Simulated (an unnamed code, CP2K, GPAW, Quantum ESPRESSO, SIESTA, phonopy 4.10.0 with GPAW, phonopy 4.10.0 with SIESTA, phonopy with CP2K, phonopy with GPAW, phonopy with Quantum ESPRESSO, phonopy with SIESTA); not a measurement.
# Ba3Si (Fm-3m): modes at Γ in several programs, part 2 of 3

Wanted: relaxed cell and Γ modes of Ba3Si (Fm-3m), from more than one program.

Quantum ESPRESSO 7.5; DFT PBEsol, plane waves, GBRV ultrasoft pseudopotentials (first level; the others are named where they enter).

So far, highest optical zone-centre mode (no LO-TO term) (cm⁻¹): step 5 (from forces to phonons, Quantum ESPRESSO PBEsol (own cell)) 129.

The structure was built from a prototype and need not be the compound's stable phase.

## (7) Force constants by phonopy, GPAW LDA

Level of this step: DFT LDA, scalar-relativistic, plane waves, GPAW PAW setups (phonopy 4.10.0 with GPAW).

Input file phonons.py:

```python
import numpy as np
import phonopy

ph = phonopy.load('phonopy_disp.yaml', produce_fc=False, is_nac=False)
f = np.load('forces.npy')
ph.forces = f - f.mean(axis=1, keepdims=True)
ph.produce_force_constants()
ph.symmetrize_force_constants()
ph.run_qpoints([[0, 0, 0]])
print('THz', np.round(ph.qpoints.frequencies[0], 3))
ph.set_irreps([0, 0, 0], degeneracy_tolerance=0.05)
ph.show_irreps()
```

Started as:

```sh
$ python phonons.py
```

What it wrote:

```text
THz [-0.     0.     0.     1.219  1.219  1.219  2.381  2.381  2.381  3.708
  3.708  3.708]

-------------------------------
  Irreducible representations
-------------------------------
q-point: [0. 0. 0.]
Point group: m-3m
Point group at q-point: m-3m

Original rotation matrices:

     1         2         3         4         5         6
 --------  --------  --------  --------  --------  --------
  1  0  0  -1  0  0   1  1  1  -1 -1 -1   0  1  0   0 -1  0
  0  1  0   0 -1  0   0  0 -1   0  0  1   1  0  0  -1  0  0
  0  0  1   0  0 -1  -1  0  0   1  0  0  -1 -1 -1   1  1  1

     7         8         9        10        11        12
 --------  --------  --------  --------  --------  --------
  0  0 -1   0  0  1   0  0  1   0  0 -1  -1  0  0   1  0  0
  1  1  1  -1 -1 -1  -1 -1 -1   1  1  1   0 -1  0   0  1  0
  0 -1  0   0  1  0   1  0  0  -1  0  0   1  1  1  -1 -1 -1

    13        14        15        16        17        18
 --------  --------  --------  --------  --------  --------
 -1 -1 -1   1  1  1   0 -1  0   0  1  0   0  0  1   0  0 -1
  0  0  1   0  0 -1  -1  0  0   1  0  0   0  1  0   0 -1  0
  0  1  0   0 -1  0   0  0 -1   0  0  1  -1 -1 -1   1  1  1

    19        20        21        22        23        24
 --------  --------  --------  --------  --------  --------
 -1  0  0   1  0  0  -1 -1 -1   1  1  1   0 -1  0   0  1  0
  0  0 -1   0  0  1   1  0  0  -1  0  0   1  1  1  -1 -1 -1
  0 -1  0   0  1  0   0  0  1   0  0 -1  -1  0  0   1  0  0

    25        26        27        28        29        30
 --------  --------  --------  --------  --------  --------
  1  0  0  -1  0  0   1  1  1  -1 -1 -1   0  1  0   0 -1  0
 -1 -1 -1   1  1  1   0 -1  0   0  1  0   0  0  1   0  0 -1
  0  1  0   0 -1  0   0  0 -1   0  0  1   1  0  0  -1  0  0

    31        32        33        34        35        36
 --------  --------  --------  --------  --------  --------
  0  0 -1   0  0  1  -1 -1 -1   1  1  1   0 -1  0   0  1  0
[...]
37        38        39        40        41        42
 --------  --------  --------  --------  --------  --------
[...]
43        44        45        46        47        48
 --------  --------  --------  --------  --------  --------
[...]
Transformation matrix:

-0.500  0.000 -0.500
 0.000  0.500  0.500
 0.500  0.500  0.000

Rotation matrices after transformation matrix:

     E         i        C4        S4       C4^2       sgh
 --------  --------  --------  --------  --------  --------
[...]
C4        S4       C4^2       sgh       C2        sgd
 --------  --------  --------  --------  --------  --------
[...]
C4^2       sgh       C2        sgd       C3        S6
 --------  --------  --------  --------  --------  --------
[...]
C2        sgd       C3        S6        C4        S4
 --------  --------  --------  --------  --------  --------
[...]
C3        S6        C2        sgd       C3        S6
 --------  --------  --------  --------  --------  --------
[...]
C4        S4        C3        S6        C4        S4
 --------  --------  --------  --------  --------  --------
[...]
0  1  0   0 -1  0   0  0  1   0  0 -1   0  0  1   0  0 -1
  1  0  0  -1  0  0   1  0  0  -1  0  0   0 -1  0   0  1  0

    C3        S6        C2        sgd       C3        S6
 --------  --------  --------  --------  --------  --------
  0 -1  0   0  1  0  -1  0  0   1  0  0   0 -1  0   0  1  0
  0  0  1   0  0 -1   0  0  1   0  0 -1   0  0 -1   0  0  1
 -1  0  0   1  0  0   0  1  0   0 -1  0   1  0  0  -1  0  0

    C2        sgd       C3        S6        C4        S4
 --------  --------  --------  --------  --------  --------
 -1  0  0   1  0  0   0  1  0   0 -1  0   1  0  0  -1  0  0
  0  0 -1   0  0  1   0  0 -1   0  0  1   0  0 -1   0  0  1
  0 -1  0   0  1  0  -1  0  0   1  0  0   0  1  0   0 -1  0

Character table:

  1 (  -0.000): T1u
    ( 3,   0.0) ( 3, 180.0) ( 1,   0.0) ( 1, 180.0) ( 1, 180.0) ( 1,   0.0)
    ( 1,   0.0) ( 1, 180.0) ( 1, 180.0) ( 1,   0.0) ( 1, 180.0) ( 1,   0.0)
    ( 1, 180.0) ( 1,   0.0) ( 1, 180.0) ( 1,   0.0) ( 0,   0.0) ( 0,   0.0)
    ( 1, 180.0) ( 1,   0.0) ( 0,   0.0) ( 0,   0.0) ( 1,   0.0) ( 1, 180.0)
    ( 0,   0.0) ( 0,   0.0) ( 1, 180.0) ( 1,   0.0) ( 0,   0.0) ( 0,   0.0)
    ( 1,   0.0) ( 1, 180.0) ( 0,   0.0) ( 0,   0.0) ( 1,   0.0) ( 1, 180.0)
    ( 0,   0.0) ( 0,   0.0) ( 1, 180.0) ( 1,   0.0) ( 0,   0.0) ( 0,   0.0)
    ( 1, 180.0) ( 1,   0.0) ( 0,   0.0) ( 0,   0.0) ( 1,   0.0) ( 1, 180.0)

  4 (   1.219): T1u
    ( 3,   0.0) ( 3, 180.0) ( 1,   0.0) ( 1, 180.0) ( 1, 180.0) ( 1,   0.0)
    ( 1,   0.0) ( 1, 180.0) ( 1, 180.0) ( 1,   0.0) ( 1, 180.0) ( 1,   0.0)
    ( 1, 180.0) ( 1,   0.0) ( 1, 180.0) ( 1,   0.0) ( 0,   0.0) ( 0,   0.0)
    ( 1, 180.0) ( 1,   0.0) ( 0,   0.0) ( 0,   0.0) ( 1,   0.0) ( 1, 180.0)
    ( 0,   0.0) ( 0,   0.0) ( 1, 180.0) ( 1,   0.0) ( 0,   0.0) ( 0,   0.0)
    ( 1,   0.0) ( 1, 180.0) ( 0,   0.0) ( 0,   0.0) ( 1,   0.0) ( 1, 180.0)
    ( 0,   0.0) ( 0,   0.0) ( 1, 180.0) ( 1,   0.0) ( 0,   0.0) ( 0,   0.0)
    ( 1, 180.0) ( 1,   0.0) ( 0,   0.0) ( 0,   0.0) ( 1,   0.0) ( 1, 180.0)

  7 (   2.381): T2g
[...]
10 (   3.708): T1u
    ( 3,   0.0) ( 3, 180.0) ( 1,   0.0) ( 1, 180.0) ( 1, 180.0) ( 1,   0.0)
    ( 1,   0.0) ( 1, 180.0) ( 1, 180.0) ( 1,   0.0) ( 1, 180.0) ( 1,   0.0)
    ( 1, 180.0) ( 1,   0.0) ( 1, 180.0) ( 1,   0.0) ( 0,   0.0) ( 0,   0.0)
    ( 1, 180.0) ( 1,   0.0) ( 0,   0.0) ( 0,   0.0) ( 1,   0.0) ( 1, 180.0)
    ( 0,   0.0) ( 0,   0.0) ( 1, 180.0) ( 1,   0.0) ( 0,   0.0) ( 0,   0.0)
    ( 1,   0.0) ( 1, 180.0) ( 0,   0.0) ( 0,   0.0) ( 1,   0.0) ( 1, 180.0)
    ( 0,   0.0) ( 0,   0.0) ( 1, 180.0) ( 1,   0.0) ( 0,   0.0) ( 0,   0.0)
    ( 1, 180.0) ( 1,   0.0) ( 0,   0.0) ( 0,   0.0) ( 1,   0.0) ( 1, 180.0)
```

Worked out from the results:

- highest optical zone-centre mode (no LO-TO term): 123.7 cm⁻¹
- lowest optical zone-centre mode: 40.65 cm⁻¹

No LO-TO term; unit eigenvectors of the mass-weighted matrix. The modes at Γ (shares of kinetic energy by element, %):

```
mode  frequency (cm⁻¹)  symmetry  Si %  Ba %
   1               0.0       T1u     6    94
   2               0.0       T1u     6    94
   3               0.0       T1u     6    94
   4              40.6       T1u    14    86
   5              40.6       T1u    14    86
   6              40.6       T1u    14    86
   7              79.4       T2g     0   100
   8              79.4       T2g     0   100
   9              79.4       T2g     0   100
  10             123.7       T1u    79    21
  11             123.7       T1u    79    21
  12             123.7       T1u    79    21
```

The highest optical mode goes from 129 cm⁻¹ in the first level to 124 cm⁻¹ in the same cell, which was relaxed with PBEsol and not with LDA.

## (8) The two compared: Quantum ESPRESSO PBEsol GBRV ultrasoft 40 (own cell) and GPAW LDA 500

Both runs label their modes, so like is set beside like.

Numbers from this step:

| Quantity | Value |
| --- | --- |
| root-mean-square difference | 3.17 cm⁻¹ |
| largest difference | 5.09 cm⁻¹ |

Optical modes, paired by symmetry label. Frequencies side by side, by row:

```csv
q (reciprocal lattice),mode,Quantum ESPRESSO PBEsol GBRV ultrasoft 40 (own cell) (cm⁻¹),GPAW LDA 500 (cm⁻¹)
0 0 0,4,42.06,40.65
0 0 0,5,42.06,40.65
0 0 0,6,42.06,40.65
0 0 0,7,80.93,79.42
0 0 0,8,80.93,79.42
0 0 0,9,80.93,79.42
0 0 0,10,128.8,123.7
0 0 0,11,128.8,123.7
0 0 0,12,128.8,123.7
```

The largest difference on the solved modes is 5.1 cm⁻¹, 4.0 % of the first level's highest frequency, on a mode that goes from 129 to 124 cm⁻¹.

## (9) Forces on displaced atoms, SIESTA PBEsol DZP

Strictly confined atomic orbitals (DZP) keep the basis small; forces then carry an error of the basis and a ripple from the real-space grid.

This step: DFT PBEsol, numerical atomic orbitals (DZP), PseudoDojo norm-conserving pseudopotentials converted to PSML (SIESTA 5.4.2).

Input file forces.py:

```python
import os
import numpy as np
from ase.io import read, write
from ase.units import Rydberg
from ase.calculators.siesta import Siesta
from ase.calculators.siesta.parameters import Species
from glob import glob

def calculator(label):
    return Siesta(label='siesta', directory=label, command='mpirun -n 4 siesta < PREFIX.fdf > PREFIX.out', xc='PBEsol', basis_set='DZP',
                  energy_shift=0.005 * Rydberg, mesh_cutoff=800 * Rydberg, spin='non-polarized', pseudo_path=os.path.abspath('pseudo'), symlink_pseudos=True,
                  species=[Species(symbol=e, basis_set='DZP', pseudopotential=e + '.psml') for e in ['Si', 'Ba']],
                  fdf_arguments={'kgrid.MonkhorstPack': ['10 0 0 0.0', '0 10 0 0.0', '0 0 10 0.0'], 'SCF.DM.Tolerance': 1e-6, 'MaxSCFIterations': 200, 'SCF.MustConverge': True,
                                 'ElectronicTemperature': '0.1 eV', 'SCF.Mixer.Weight': 0.2, 'SCF.Mixer.History': 8, 'Diag.ParallelOverK': True,
                                 'Grid.CellSampling': ['0.5 0.5 0.0', '0.5 0.0 0.5', '0.0 0.5 0.5']})

forces = []
for name in sorted(glob('POSCAR-*')):
    atoms = read(name, format='vasp')
    atoms.calc = calculator(name.replace('POSCAR', 'disp'))
    forces.append(atoms.get_forces())
    print(name, 'energy', round(atoms.get_potential_energy(), 6), 'eV  largest force', round(float(abs(forces[-1]).max()), 5), 'eV/A', flush=True)
np.save('forces.npy', np.array(forces))
```

Input file POSCAR:

```
Si Ba
 1.0000000000000000
    -4.0881561999999985    0.0000000000000000    4.0881561999999985
     0.0000000000000000    4.0881562000000002    4.0881561999999985
    -4.0881561999999985    4.0881562000000002    0.0000000000000000
 Si  Ba 
   1   3
Direct
 -0.0000000000000000  0.0000000000000000 -0.0000000000000000
  0.5000000000000000  0.5000000000000000  0.5000000000000000
  0.7500000000000000  0.7500000000000000  0.7500000000000000
  0.2500000000000000  0.2500000000000000  0.2500000000000000
```

Input file displace.py:

```python
import phonopy
from phonopy.interface.calculator import read_crystal_structure, write_supercells_with_displacements

cell, info = read_crystal_structure('POSCAR', interface_mode='vasp')
ph = phonopy.Phonopy(cell, supercell_matrix=[1, 1, 1], primitive_matrix='P')
ph.generate_displacements(distance=0.01)
write_supercells_with_displacements('vasp', ph.supercell, ph.supercells_with_displacements)
ph.save('phonopy_disp.yaml')
print(len(ph.supercells_with_displacements), 'displaced supercells of', len(ph.supercell), 'atoms')
```

Started as:

```sh
$ python displace.py
$ python forces.py
```

What it wrote:

```text
POSCAR-001 energy -2398.766815 eV  largest force 0.02629 eV/A
POSCAR-002 energy -2398.76672 eV  largest force 0.03966 eV/A
POSCAR-003 energy -2398.766615 eV  largest force 0.05441 eV/A
```

Worked out from the results:

```
net force left over, by displaced cell : 1.30e-4, 8.00e-5, 1.40e-4 eV/Å
```

The largest force components lie between 0.026 and 0.054 eV/Å.

## (10) From forces to phonons, SIESTA PBEsol DZP

phonons.py is that of step 7.

Started as:

```sh
$ python phonons.py
```

What it wrote:

```text
THz [-0.    -0.    -0.     3.428  3.428  3.428  4.115  4.115  4.115  6.407
  6.407  6.407]

-------------------------------
  Irreducible representations
-------------------------------
q-point: [0. 0. 0.]
Point group: m-3m
Point group at q-point: m-3m

Original rotation matrices:

     1         2         3         4         5         6
 --------  --------  --------  --------  --------  --------
  1  0  0  -1  0  0   1  1  1  -1 -1 -1   0  1  0   0 -1  0
  0  1  0   0 -1  0   0  0 -1   0  0  1   1  0  0  -1  0  0
  0  0  1   0  0 -1  -1  0  0   1  0  0  -1 -1 -1   1  1  1

     7         8         9        10        11        12
 --------  --------  --------  --------  --------  --------
[...]
13        14        15        16        17        18
 --------  --------  --------  --------  --------  --------
[...]
37        38        39        40        41        42
[...]
43        44        45        46        47        48
[...]
Transformation matrix:

-0.500  0.000 -0.500
 0.000  0.500  0.500
 0.500  0.500  0.000
[...]
C4^2       sgh       C2        sgd       C3        S6
[...]
C2        sgd       C3        S6        C4        S4
[...]
C3        S6        C2        sgd       C3        S6
[...]
C4        S4        C3        S6        C4        S4
[...]
C3        S6        C2        sgd       C3        S6
 --------  --------  --------  --------  --------  --------
[...]
C2        sgd       C3        S6        C4        S4
 --------  --------  --------  --------  --------  --------
[...]
0  0 -1   0  0  1   0  0 -1   0  0  1   0  0 -1   0  0  1
  0 -1  0   0  1  0  -1  0  0   1  0  0   0  1  0   0 -1  0

Character table:

  1 (  -0.000): T1u
    ( 3,   0.0) ( 3, 180.0) ( 1,   0.0) ( 1, 180.0) ( 1, 180.0) ( 1,   0.0)
    ( 1,   0.0) ( 1, 180.0) ( 1, 180.0) ( 1,   0.0) ( 1, 180.0) ( 1,   0.0)
    ( 1, 180.0) ( 1,   0.0) ( 1, 180.0) ( 1,   0.0) ( 0,   0.0) ( 0,   0.0)
[...]
4 (   3.428): T1u
[...]
7 (   4.115): T2g
[...]
10 (   6.407): T1u
[...]
( 0,   0.0) ( 0,   0.0) ( 1, 180.0) ( 1,   0.0) ( 0,   0.0) ( 0,   0.0)
    ( 1, 180.0) ( 1,   0.0) ( 0,   0.0) ( 0,   0.0) ( 1,   0.0) ( 1, 180.0)
```

Worked out from the results:

| Quantity | Value |
| --- | --- |
| highest optical zone-centre mode (no LO-TO term) | 213.7 cm⁻¹ |
| lowest optical zone-centre mode | 114.3 cm⁻¹ |

No LO-TO term; unit eigenvectors of the mass-weighted matrix. The modes at Γ (shares of kinetic energy by element, %):

```
mode  frequency (cm⁻¹)  symmetry  Si %  Ba %
   1               0.0       T1u     6    94
   2               0.0       T1u     6    94
   3               0.0       T1u     6    94
   4             114.3       T1u    21    79
   5             114.3       T1u    21    79
   6             114.3       T1u    21    79
   7             137.3       T2g     0   100
   8             137.3       T2g     0   100
   9             137.3       T2g     0   100
  10             213.7       T1u    73    27
  11             213.7       T1u    73    27
  12             213.7       T1u    73    27
```

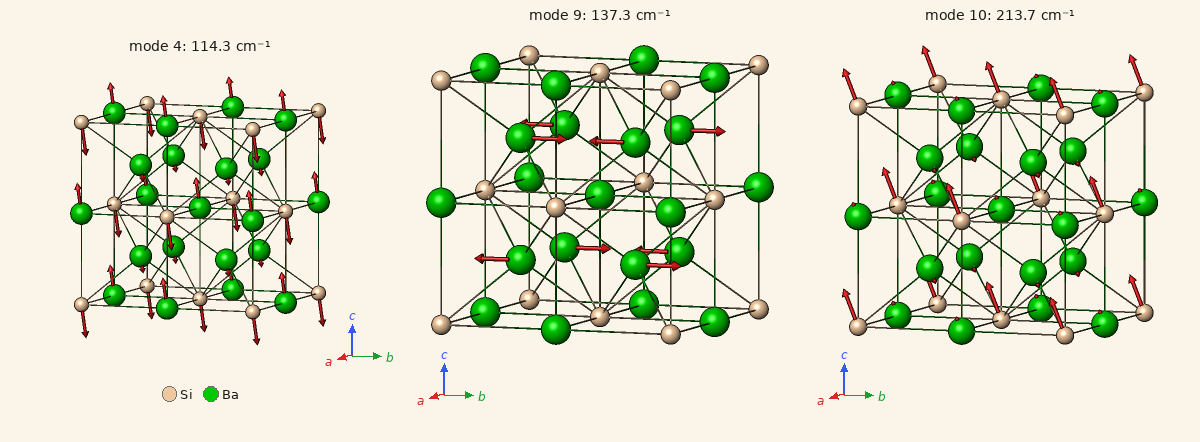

Displacement patterns of modes 4, 9 and 10 at Γ; arrows are exaggerated. Some periodic images of atoms are drawn too.

The highest optical mode goes from 129 cm⁻¹ in the first level to 214 cm⁻¹ in the same cell.

## (11) The two compared: Quantum ESPRESSO PBEsol GBRV ultrasoft 40 (own cell) and SIESTA PBEsol DZP

Numbers from this step:

| Item | Value |
| --- | --- |
| root-mean-square difference | 72.15 cm⁻¹ |
| largest difference | 84.95 cm⁻¹ |

Optical modes, paired by symmetry label. Frequencies side by side, by row:

```
q (reciprocal lattice)  mode  Quantum ESPRESSO PBEsol GBRV ultrasoft 40 (own cell) (cm⁻¹)  SIESTA PBEsol DZP (cm⁻¹)
                 0 0 0     4                                                        42.06                     114.3
                 0 0 0     5                                                        42.06                     114.3
                 0 0 0     6                                                        42.06                     114.3
                 0 0 0     7                                                        80.93                     137.3
                 0 0 0     8                                                        80.93                     137.3
                 0 0 0     9                                                        80.93                     137.3
                 0 0 0    10                                                        128.8                     213.7
                 0 0 0    11                                                        128.8                     213.7
                 0 0 0    12                                                        128.8                     213.7
```

The largest difference on the solved modes is 85.0 cm⁻¹, 66 % of the first level's highest frequency, on a mode that goes from 129 to 214 cm⁻¹. With one functional a miss of this size is no scatter between programs: it points to the atomic-orbital basis or the pseudopotentials of the second run.

## (12) Forces on displaced atoms, CP2K GFN1-xTB

Extended tight binding keeps a minimal basis and fitted matrix elements, to save cost against DFT; its parameters were fitted to molecules.

This step: GFN1-xTB tight binding, periodic (CP2K 2026.2).

Input file forces.py:

```python
import os
import numpy as np
from ase.io import read, write
from ase.calculators.cp2k import CP2K
from glob import glob

INP = '''&FORCE_EVAL
 &DFT
  &QS
   METHOD xTB
   EPS_DEFAULT 1E-12
   &XTB
    GFN_TYPE 1
    DO_EWALD T
    CHECK_ATOMIC_CHARGES F
   &END
  &END
  &POISSON
   &EWALD
    EWALD_TYPE SPME
    ALPHA 1.0
    GMAX 75
   &END
  &END
  &KPOINTS
   SCHEME MONKHORST-PACK 10 10 10
   GAMMA_CENTERED T
  &END
  &SCF
   EPS_SCF 1E-6
   SCF_GUESS ATOMIC
   ADDED_MOS 8
   &DIAGONALIZATION
   &END
   &MIXING
    METHOD BROYDEN_MIXING
    ALPHA 0.2
    NBUFFER 10
   &END
   &SMEAR
    METHOD FERMI_DIRAC
    ELECTRONIC_TEMPERATURE 1160
   &END
  &END
 &END
&END'''

def calculator(label):
    return CP2K(command='mpirun -n 4 cp2k.psmp -s', label=label, xc=None, basis_set=None, basis_set_file=None, potential_file=None,
                pseudo_potential=None, cutoff=None, max_scf=200, poisson_solver=None, stress_tensor=False, print_level='MEDIUM', inp=INP)

forces = []
for name in sorted(glob('POSCAR-*')):
    atoms = read(name, format='vasp')
    atoms.calc = calculator(name.replace('POSCAR', 'disp'))
    forces.append(atoms.get_forces())
    print(name, 'energy', round(atoms.get_potential_energy(), 6), 'eV  largest force', round(float(abs(forces[-1]).max()), 5), 'eV/A', flush=True)
    atoms.calc.close()
np.save('forces.npy', np.array(forces))
```

POSCAR is that of step 9.

Edit displace.py of step 9 so:

```diff
@@ -5,3 +5,3 @@
 ph = phonopy.Phonopy(cell, supercell_matrix=[1, 1, 1], primitive_matrix='P')
-ph.generate_displacements(distance=0.01)
+ph.generate_displacements(distance=0.03)
 write_supercells_with_displacements('vasp', ph.supercell, ph.supercells_with_displacements)
```

Started as:

```sh
$ python displace.py
$ python forces.py
```

What it wrote:

```text
POSCAR-001 energy -89.355287 eV  largest force 0.02684 eV/A
POSCAR-002 energy -89.349823 eV  largest force 0.28354 eV/A
POSCAR-003 energy -89.352504 eV  largest force 0.16209 eV/A
```

Worked out from the results:

- net force left over, by displaced cell: 0, 0, 0 eV/Å

The largest force components lie between 0.027 and 0.28 eV/Å.

(Part 2 of 3 ends here.)

[Host names and launcher messages were left out of these logs when they were recorded.]

[Logs are printed without paths, hosts, clocks, repeated set-up lines and the standing remarks that a program may print on its own settings, such as how far it seeks lower states.]

[Hosts, paths, dates, database ids (printed as entryN), source tags and the programs' standing remarks are cut or masked in the printed files.]
